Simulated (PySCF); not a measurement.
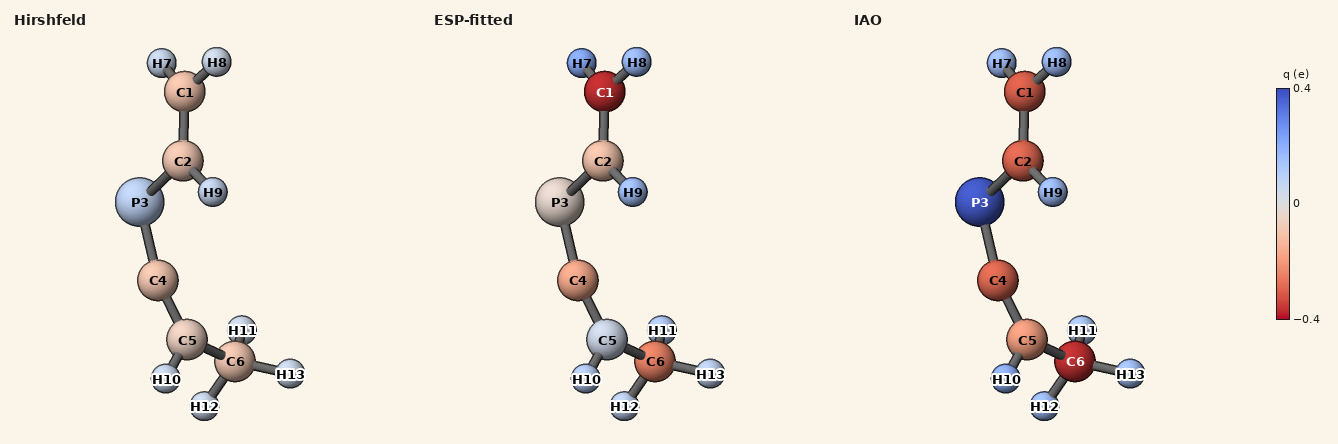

Atomic charges of one calculation by 3 schemes, on one colour scale. Geometry: a distorted geometry made from a computed GFN2-xTB structure, not a minimum. Computed with PBE0/pcSseg-1 (PySCF 2.14.0).

Question. Which scheme gives the most polar picture (largest mean size of the charges)?

Answer. The IAO charges are the largest in size here, and the Hirshfeld charges the smallest.

Question. On which atom do the schemes disagree most?

Answer. On P3 (from −0.03 to 0.37 e).

List the charges (e), one line for each set of equivalent atoms.

```tsv
atom	Hirshfeld	ESP-fitted	IAO
C1	−0.10	−0.37	−0.30
C2	−0.09	−0.10	−0.28
P3	0.08	−0.03	0.37
C4	−0.09	−0.16	−0.28
C5	−0.06	0.04	−0.18
C6	−0.09	−0.23	−0.36
H7	0.05	0.20	0.15
H8	0.04	0.16	0.15
H9	0.06	0.14	0.15
H10	0.05	0.09	0.18
H11	0.04	0.11	0.12
H12	0.04	0.07	0.15
H13	0.05	0.08	0.14
```

The PBE0/pcSseg-1 NMR shielding run behind this (13 atoms in its input) took 18 s (wall time) on one thread of Intel Xeon Platinum 8259CL, with a peak memory of 0.69 GiB. The host was shared with other jobs.
